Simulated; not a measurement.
**Run report: GeBrCl, geometry relaxation (part 1 of 2)**

System: GeBrCl (slab, 3 atoms in the cell).
Method: DFT PBE+D3(BJ), scalar-relativistic, plane waves, PAW, no spin polarisation.

It belongs to a series of runs on one base structure; here: sheet relaxed with its cell in the plane. Figures and captions count atoms from 1; the log counts them from 0 in places.

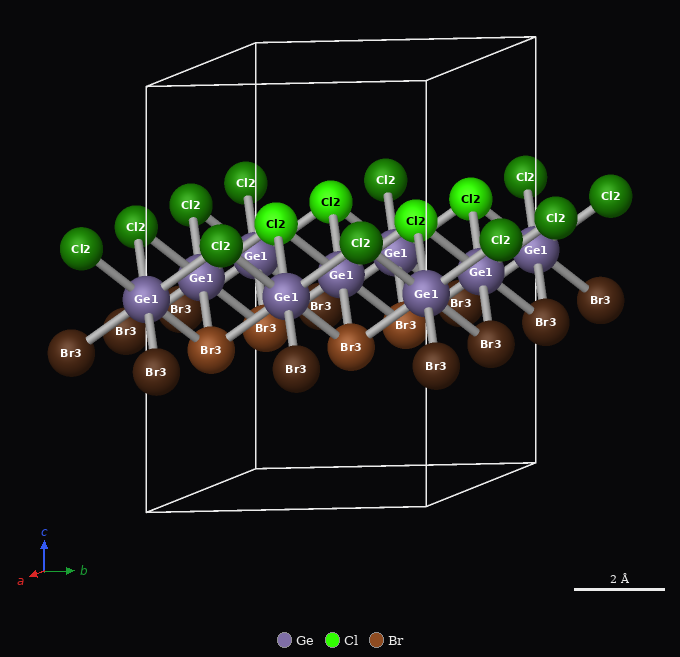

The structure as given in the input (ball-and-stick view of the 2 × 2 repeat of the cell, with the vacuum cut short, seen slightly off an axis; neighbours outside the cell are drawn fainter; atoms are numbered from 1 in the order of the input). Near neighbours in the crystal (not all of them lie inside the picture): Ge has 3 Br at 2.26 Å and 3 Cl at 2.26 Å; Cl has 3 Ge at 2.26 Å; Br has 3 Ge at 2.26 Å.

**The input**
```yaml
crystal:
  lattice:
    - [3.1572672, 0.0, 0.0]
    - [-1.5786336, 2.7342736, 0.0]
    - [0.0, 0.0, 20.6778711545]
  atoms:
    - { symbol: Ge, position: [0.0, 0.0, 0.5] }
    - { symbol: Cl, position: [0.33333333, 0.66666667, 0.5647520998] }
    - { symbol: Br, position: [0.66666667, 0.33333333, 0.4352479002] }
basis:
  ecutwfc: 420.0
  fft_grid_basis: typed
kpoints:
  mp_grid: { grid: [12, 12, 1] }
hamiltonian:
  xc: pbe
  dispersion: d3bj
  pseudopotentials: { kind: paw }
scf:
  occupations: { method: gaussian, width: 0.05 }
output:
  forces: true
  eigenvalues: true
  stress: true
efield:
  axis: 3
  dipole_correction: true
  ramp_width: 0.04
relax:
  adjacent_minimum: "off"
  f_tol: 0.02
  max_steps: 60
  cell: { fix: [c, alpha, beta], stress_tol: 0.05 }
```

Machine: 1 thread of Arm Neoverse N1, 98 GiB of memory available, shared host.

Run as:
```bash
dft run input.yaml --threads 1 --pin off --max-ram 2211MiB --backend cpu --events-out ev --progress --plain --runs-dir out
```

**The program's output**
```
Engine: dft, aarch64-unknown-linux-gnu
Pseudopotentials: kind: paw
Pseudopotential: Ge, paw, valence charge 14, recommended cutoff 420 eV (normal), Ge.paw
Pseudopotential: Cl, paw, valence charge 7, recommended cutoff 420 eV (normal), Cl.paw
Pseudopotential: Br, paw, valence charge 7, recommended cutoff 420 eV (normal), Br.paw
Functional definition: PBE
  parameter kappa = 0.804
  parameter beta = 0.06672455060314922
  exchange = pbe_x(kappa = kappa, mu = beta*pi^2/3)
  correlation = pbe_c(beta = beta)
Crystal: 3 atoms, lattice volume = 178.509 Å³
Basis set: ecut = 420 eV, 3465 PW (Γ), exchange–correlation on 48×48×288 points (8 copies of the dense FFT grid, shifted against one another)
Bands: 18, of which v1, the nominal top of the filled ones, is band 14 counted from 1 (13 counted from 0)
Symmetry: 6 space group operations
Space group: P3m1 (ITA 156), of the structure as read, at distance tolerance 5.6e-5 Å
k-points: 19 of 144 (time reversal used)
Non-local potential: Ge, projectors of the file, l = 0: 2, l = 1: 2, l = 2: 3, l = 3: 1
Non-local potential: Cl, projectors of the file, l = 0: 2, l = 1: 2, l = 2: 2
Non-local potential: Br, projectors of the file, l = 0: 2, l = 1: 2, l = 2: 2
PAW form: soft (Blöchl's): semilocal exchange-correlation on the pseudo side does not see the compensation charge
PAW one-centre angular grid: Ge, 590 points (default); XC on 64 Gauss nodes
PAW one-centre angular grid: Cl, 110 points (default); XC on 64 Gauss nodes
PAW one-centre angular grid: Br, 110 points (default); XC on 64 Gauss nodes
Initial density: superposition of atomic densities (neutral atoms: chi_scale 0, normalization atom), corrected by the library's trained network
Initial wavefunctions: pseudopotential atomic-orbital guess
Functional: x = pbe(κ = 0.804, μ = 0.2195149727645171), c = pbe(β = 0.06672455060314922)
SCF iter   1: F=—  HF=-8154.592526 eV  |F-HF|=—  |Δ(HF+E_count)|=         —  Δρ=3.63e-3  dr2=7.85e-2  ethr=1.77e-3  p=-0.039 e·Å  D=-3.96e-2 V/Å  ΔV_dip=0.82 eV  dr2_dipole=1.17e-2  V_vac-E_F(+/−)=2.20/1.38 eV  ⟨swp⟩=10.3  Hψ=2498  notcnv=0
efield: sawtooth ramp at fractional position 0.9800 (placed from the atoms, in the widest stretch of the axis that holds none; the zero of the levels goes with the place), width 0.0400; the density the first Hamiltonian is built on has a dipole p = -0.039 e·Å; the dipole correction subtracts the counter field D = -3.96e-2 V/Å, which shifts the + side's vacuum level by +0.82 eV against the − side's; the planar-averaged density in the ramp window peaks in size at 1.5e-5 e/Å³
preconditioner: auto → none  [insulator: Δε(μ)=0.965 eV  Ē_g=12.470 eV  σ=0.050 eV  W_gap=1.00  n_scr=12 (ndim 8)  ℏωp=11.6 eV  f_vac=0.697  D(μ)=0.00/eV (n_scr^D=0)  ε∞_Penn≈1.9]
SCF iter   2: F=—  HF=-8154.667998 eV  |F-HF|=—  |Δ(HF+E_count)|=   7.55e-2  Δρ=6.18e-3  dr2=7.46e-1  ethr=2.80e-4  p=0.037 e·Å  D=3.73e-2 V/Å  ΔV_dip=-0.77 eV  dr2_dipole=1.81e-1  V_vac-E_F(+/−)=1.91/2.68 eV  ⟨swp⟩=5.1  Hψ=1095  notcnv=0  recentre
SCF iter   3: F=—  HF=-8154.584188 eV  |F-HF|=—  |Δ(HF+E_count)|=   8.38e-2  Δρ=2.64e-3  dr2=3.99e-2  ethr=2.80e-4  p=-0.035 e·Å  D=-3.54e-2 V/Å  ΔV_dip=0.73 eV  dr2_dipole=7.83e-3  V_vac-E_F(+/−)=2.37/1.63 eV  ⟨swp⟩=4.8  Hψ=1134  notcnv=0
SCF iter   4: F=—  HF=-8154.578884 eV  |F-HF|=—  |Δ(HF+E_count)|=   5.30e-3  Δρ=1.25e-3  dr2=1.67e-3  ethr=1.42e-4  p=-0.021 e·Å  D=-2.17e-2 V/Å  ΔV_dip=0.45 eV  dr2_dipole=2.04e-5  V_vac-E_F(+/−)=2.40/1.95 eV  ⟨swp⟩=2.7  Hψ=527  notcnv=0
SCF iter   5: F=—  HF=-8154.579660 eV  |F-HF|=—  |Δ(HF+E_count)|=   7.75e-4  Δρ=4.47e-4  dr2=1.80e-4  ethr=5.95e-6  p=-0.022 e·Å  D=-2.23e-2 V/Å  ΔV_dip=0.46 eV  dr2_dipole=1.08e-7  V_vac-E_F(+/−)=2.51/2.05 eV  ⟨swp⟩=3.4  Hψ=799  notcnv=0
SCF iter   6: F=—  HF=-8154.579835 eV  |F-HF|=—  |Δ(HF+E_count)|=   1.76e-4  Δρ=7.57e-5  dr2=1.10e-5  ethr=6.44e-7  p=-0.022 e·Å  D=-2.21e-2 V/Å  ΔV_dip=0.46 eV  dr2_dipole=6.67e-7  V_vac-E_F(+/−)=2.53/2.07 eV  ⟨swp⟩=2.3  Hψ=671  notcnv=0
SCF iter   7: F=—  HF=-8154.579859 eV  |F-HF|=—  |Δ(HF+E_count)|=   2.35e-5  Δρ=3.47e-5  dr2=2.04e-6  ethr=3.94e-8  p=-0.022 e·Å  D=-2.20e-2 V/Å  ΔV_dip=0.45 eV  dr2_dipole=8.76e-9  V_vac-E_F(+/−)=2.53/2.08 eV  ⟨swp⟩=2.2  Hψ=632  notcnv=0
SCF iter   8: F=—  HF=-8154.579859 eV  |F-HF|=—  |Δ(HF+E_count)|=   5.98e-7  Δρ=6.84e-6  dr2=1.02e-7  ethr=7.29e-9  p=-0.022 e·Å  D=-2.19e-2 V/Å  ΔV_dip=0.45 eV  dr2_dipole=1.17e-9  V_vac-E_F(+/−)=2.53/2.08 eV  ⟨swp⟩=2.5  Hψ=577  notcnv=0
SCF iter   9: F=-8154.579859 eV  HF=-8154.579859 eV  |F-HF|=9.60e-10  |Δ(HF+E_count)|=   3.69e-8  Δρ=1.22e-6  dr2=1.93e-9  ethr=3.57e-10  p=-0.022 e·Å  D=-2.18e-2 V/Å  ΔV_dip=0.45 eV  dr2_dipole=1.37e-11  V_vac-E_F(+/−)=2.53/2.08 eV  ⟨swp⟩=9.5  Hψ=1932  notcnv=0
SCF 1 converged in 9 iterations: F = -8154.579859 eV  dr2 = 1.93e-9
  greatest PAW one-centre occupation: 0.999 electrons in one spin orbital (limit 2), on the Ge atom at site 0 (counted from 0), in its partial waves of l = 2
relax step   1: F+E_penalty+E_count = -8154.57985932 eV  Δ(F+E_penalty+E_count) = +0.000e0 eV  max|allowed force component| = 8.462e0 eV/Å  Δτ_max = 0.0000 Å  P = +19.549 GPa  Ω = 178.509 Å³  fix = [c, alpha, beta]  reactions: c +16.536 GPa  (9 SCF iters, dr2 threshold 1.00e-7 eV, accepted)
Crystal: 3 atoms, lattice volume = 188.685 Å³
Basis set: ecut = 420 eV, 3765 PW (Γ), exchange–correlation on 48×48×288 points (8 copies of the dense FFT grid, shifted against one another)
Initial density: handed on by an earlier stage of this run
Initial wavefunctions: those handed on with the density
iter 1 solved again at ethr=9.25e-4 eV; its pass at ethr=3.10e-3 eV (dr2=2.59e-1 eV) is discarded
SCF iter   1: F=—  HF=-8157.613972 eV  |F-HF|=—  |Δ(HF+E_count)|=         —  Δρ=6.09e-3  dr2=2.63e-1  ethr=9.25e-4  p=-0.023 e·Å  D=-2.18e-2 V/Å  ΔV_dip=0.45 eV  dr2_dipole=1.97e-2  V_vac-E_F(+/−)=2.99/2.53 eV  ⟨swp⟩=1.6  Hψ=2325  notcnv=0
efield: sawtooth ramp at fractional position 0.9800 (handed on by an earlier solve), width 0.0400; the density the first Hamiltonian is built on has a dipole p = -0.023 e·Å; the dipole correction subtracts the counter field D = -2.18e-2 V/Å, which shifts the + side's vacuum level by +0.45 eV against the − side's; the planar-averaged density in the ramp window peaks in size at 1.0e-5 e/Å³
preconditioner: auto → none  [insulator: Δε(μ)=2.159 eV  Ē_g=17.914 eV  σ=0.050 eV  W_gap=1.00  n_scr=12 (ndim 8)  ℏωp=14.3 eV  f_vac=0.679  D(μ)=0.00/eV (n_scr^D=0)  ε∞_Penn≈1.6]
SCF iter   2: F=—  HF=-8157.782157 eV  |F-HF|=—  |Δ(HF+E_count)|=   1.68e-1  Δρ=9.09e-3  dr2=1.63e0  ethr=9.25e-4  p=0.078 e·Å  D=7.53e-2 V/Å  ΔV_dip=-1.56 eV  dr2_dipole=3.92e-1  V_vac-E_F(+/−)=2.63/4.19 eV  ⟨swp⟩=5.3  Hψ=1181  notcnv=0  recentre
SCF iter   3: F=—  HF=-8157.579395 eV  |F-HF|=—  |Δ(HF+E_count)|=   2.03e-1  Δρ=3.63e-3  dr2=1.02e-1  ethr=9.25e-4  p=-0.029 e·Å  D=-2.77e-2 V/Å  ΔV_dip=0.57 eV  dr2_dipole=1.90e-2  V_vac-E_F(+/−)=3.26/2.68 eV  ⟨swp⟩=3.7  Hψ=806  notcnv=0
SCF iter   4: F=—  HF=-8157.568050 eV  |F-HF|=—  |Δ(HF+E_count)|=   1.13e-2  Δρ=1.87e-3  dr2=3.86e-3  ethr=3.65e-4  p=-0.011 e·Å  D=-1.05e-2 V/Å  ΔV_dip=0.22 eV  dr2_dipole=8.86e-7  V_vac-E_F(+/−)=3.13/2.91 eV  ⟨swp⟩=2.4  Hψ=488  notcnv=0
SCF iter   5: F=—  HF=-8157.569997 eV  |F-HF|=—  |Δ(HF+E_count)|=   1.95e-3  Δρ=4.35e-4  dr2=1.76e-3  ethr=1.38e-5  p=-0.014 e·Å  D=-1.33e-2 V/Å  ΔV_dip=0.27 eV  dr2_dipole=1.99e-4  V_vac-E_F(+/−)=3.12/2.84 eV  ⟨swp⟩=2.3  Hψ=626  notcnv=0
SCF iter   6: F=—  HF=-8157.569711 eV  |F-HF|=—  |Δ(HF+E_count)|=   2.86e-4  Δρ=1.10e-4  dr2=1.78e-5  ethr=6.28e-6  p=-0.015 e·Å  D=-1.47e-2 V/Å  ΔV_dip=0.30 eV  dr2_dipole=2.81e-8  V_vac-E_F(+/−)=3.12/2.81 eV  ⟨swp⟩=2.5  Hψ=435  notcnv=0
SCF iter   7: F=—  HF=-8157.569713 eV  |F-HF|=—  |Δ(HF+E_count)|=   2.25e-6  Δρ=3.25e-5  dr2=1.13e-6  ethr=6.34e-8  p=-0.015 e·Å  D=-1.45e-2 V/Å  ΔV_dip=0.30 eV  dr2_dipole=3.38e-8  V_vac-E_F(+/−)=3.11/2.81 eV  ⟨swp⟩=2.6  Hψ=669  notcnv=0
SCF iter   8: F=-8157.569713 eV  HF=-8157.569713 eV  |F-HF|=8.07e-8  |Δ(HF+E_count)|=   2.68e-7  Δρ=6.59e-6  dr2=6.50e-8  ethr=1.07e-9  p=-0.015 e·Å  D=-1.44e-2 V/Å  ΔV_dip=0.30 eV  dr2_dipole=2.52e-13  V_vac-E_F(+/−)=3.12/2.82 eV  ⟨swp⟩=9.1  Hψ=1980  notcnv=0
SCF 2 converged in 8 iterations: F = -8157.569713 eV  dr2 = 6.50e-8
relax step   2: F+E_penalty+E_count = -8157.56971336 eV  Δ(F+E_penalty+E_count) = -2.990e0 eV  max|allowed force component| = 4.068e0 eV/Å  Δτ_max = 0.1968 Å  P = +11.372 GPa  Ω = 188.685 Å³  energy of the carried Pulay correction = -5.862e-4 eV  fix = [c, alpha, beta]  reactions: c +9.721 GPa  (8 SCF iters, dr2 threshold 3.00e-7 eV, accepted)
[... from here on the SCF iterations and repeated set-up lines of each step are left out, up to the last step ...]
SCF 3 converged in 8 iterations: F = -8159.304599 eV  dr2 = 1.11e-8
relax step   3: F+E_penalty+E_count = -8159.30459855 eV  Δ(F+E_penalty+E_count) = -1.735e0 eV  max|allowed force component| = 1.363e0 eV/Å  Δτ_max = 0.1607 Å  P = +4.632 GPa  Ω = 206.976 Å³  energy of the carried Pulay correction = -1.562e-3 eV  fix = [c, alpha, beta]  reactions: c +3.082 GPa  (8 SCF iters, dr2 threshold 3.00e-7 eV, accepted)
SCF 4 converged in 7 iterations: F = -8159.808778 eV  dr2 = 1.18e-7
relax step   4: F+E_penalty+E_count = -8159.80877764 eV  Δ(F+E_penalty+E_count) = -5.042e-1 eV  max|allowed force component| = 5.237e-1 eV/Å  Δτ_max = 0.0169 Å  P = +2.075 GPa  Ω = 226.510 Å³  energy of the carried Pulay correction = -2.508e-3 eV  fix = [c, alpha, beta]  reactions: c +0.957 GPa  (7 SCF iters, dr2 threshold 3.00e-7 eV, accepted)
SCF 5 converged in 7 iterations: F = -8160.008072 eV  dr2 = 9.44e-8
relax step   5: F+E_penalty+E_count = -8160.00807152 eV  Δ(F+E_penalty+E_count) = -1.993e-1 eV  max|allowed force component| = 1.411e-1 eV/Å  Δτ_max = 0.0362 Å  P = +0.577 GPa  Ω = 246.674 Å³  energy of the carried Pulay correction = -3.395e-3 eV  fix = [c, alpha, beta]  reactions: c +0.120 GPa  (7 SCF iters, dr2 threshold 3.00e-7 eV, accepted)
SCF 6 converged in 7 iterations: F = -8160.031905 eV  dr2 = 1.41e-8
relax step   6: F+E_penalty+E_count = -8160.03190474 eV  Δ(F+E_penalty+E_count) = -2.383e-2 eV  max|allowed force component| = 3.114e-2 eV/Å  Δτ_max = 0.0296 Å  P = -0.051 GPa  Ω = 257.494 Å³  energy of the carried Pulay correction = -3.838e-3 eV  fix = [c, alpha, beta]  reactions: c -0.109 GPa  (7 SCF iters, dr2 threshold 3.00e-7 eV, accepted)
SCF 7 converged in 5 iterations: F = -8160.032025 eV  dr2 = 1.65e-8
relax step   7: F+E_penalty+E_count = -8160.03202508 eV  Δ(F+E_penalty+E_count) = -1.203e-4 eV  max|allowed force component| = 1.360e-2 eV/Å  Δτ_max = 0.0036 Å  P = -0.040 GPa  Ω = 257.031 Å³  energy of the carried Pulay correction = -3.820e-3 eV  fix = [c, alpha, beta]  reactions: c -0.123 GPa  (5 SCF iters, dr2 threshold 6.06e-8 eV, accepted)
SCF 8 converged in 10 iterations: F = -8160.117744 eV  dr2 = 2.18e-11
relax step   8: F+E_penalty+E_count = -8160.11774404 eV  Δ(F+E_penalty+E_count) = -8.572e-2 eV  max|allowed force component| = 1.202e-2 eV/Å  Δτ_max = 0.0000 Å  P = +0.476 GPa  Ω = 257.031 Å³  fix = [c, alpha, beta]  reactions: c +0.005 GPa  stress off target by 7.12e-1 GPa on what of the cell is left free  SCF on the basis re-selected at this cell (its energy is not comparable with the rows above)  (10 SCF iters)
SCF 9 converged in 6 iterations: F = -8160.150139 eV  dr2 = 2.46e-7
relax step   9: F+E_penalty+E_count = -8160.15013858 eV  Δ(F+E_penalty+E_count) = -3.239e-2 eV  max|allowed force component| = 4.501e-2 eV/Å  Δτ_max = 0.0379 Å  P = +0.243 GPa  Ω = 267.059 Å³  energy of the carried Pulay correction = -2.943e-4 eV  fix = [c, alpha, beta]  reactions: c +0.018 GPa  (6 SCF iters, dr2 threshold 3.00e-7 eV, accepted)
SCF 10 converged in 6 iterations: F = -8160.161627 eV  dr2 = 4.82e-8
relax step  10: F+E_penalty+E_count = -8160.16162669 eV  Δ(F+E_penalty+E_count) = -1.149e-2 eV  max|allowed force component| = 3.945e-2 eV/Å  Δτ_max = 0.0400 Å  P = -0.051 GPa  Ω = 279.362 Å³  energy of the carried Pulay correction = -8.690e-4 eV  fix = [c, alpha, beta]  reactions: c -0.049 GPa  (6 SCF iters, dr2 threshold 3.00e-7 eV, accepted)
SCF 11 converged in 6 iterations: F = -8160.161807 eV  dr2 = 1.30e-8
relax step  11: F+E_penalty+E_count = -8160.16180729 eV  Δ(F+E_penalty+E_count) = -1.806e-4 eV  max|allowed force component| = 3.201e-2 eV/Å  Δτ_max = 0.0077 Å  P = +0.020 GPa  Ω = 278.670 Å³  energy of the carried Pulay correction = -8.306e-4 eV  fix = [c, alpha, beta]  reactions: c +0.027 GPa  (6 SCF iters, dr2 threshold 9.73e-8 eV, accepted)
SCF 12 converged in 5 iterations: F = -8160.161917 eV  dr2 = 1.98e-8
relax step  12: F+E_penalty+E_count = -8160.16191725 eV  Δ(F+E_penalty+E_count) = -1.100e-4 eV  max|allowed force component| = 3.406e-3 eV/Å  Δτ_max = 0.0047 Å  P = +0.001 GPa  Ω = 278.669 Å³  energy of the carried Pulay correction = -8.306e-4 eV  fix = [c, alpha, beta]  reactions: c +0.005 GPa  (5 SCF iters, dr2 threshold 6.40e-8 eV, accepted)
iter 1 solved again at ethr=5.53e-7 eV; its pass at ethr=3.10e-3 eV (dr2=1.55e-4 eV) is discarded
```

Time and hardware: the run behind this (3 atoms in its input) took 3.1 min (wall time) on one thread of Arm Neoverse N1. The machine was shared, so the time is rough. The program was a development build.
